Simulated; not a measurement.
# K on Os(0001): the work function

The potential energy of an electron, averaged over planes parallel to the surface, for a clean slab of Os(0001) and one with K on its upper face (r²SCAN). Zero is each slab's Fermi level.

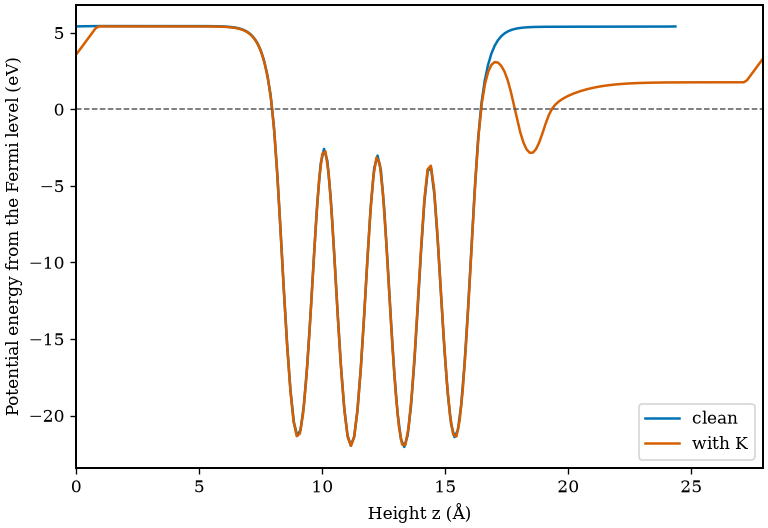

There is one K atom to 26.0 Å² of surface. K lowers the work function of the covered face from 5.39 to 1.76 eV; the bare lower face of the same slab stays at 5.41 eV. A drop means that the layer carries a dipole with its positive end outwards, of 0.52 e Å for each adsorbate. The slopes at the cell's edges are the counter-step of the dipole correction.

Unless a measurement is named, the values are calculated.

Measured cost of the runs behind these results (r2SCAN, cutoff 500 eV), all on 4 threads of Arm Neoverse V1, shared host:

| run | formula | atoms | k-mesh | wall time |
| --- | --- | --- | --- | --- |
| relaxation of atoms | Os | 4 | 13×13×1 | 34 s |
| relaxation of atoms and DOS | KOs16 | 17 | 7×7×1 | 11 min |
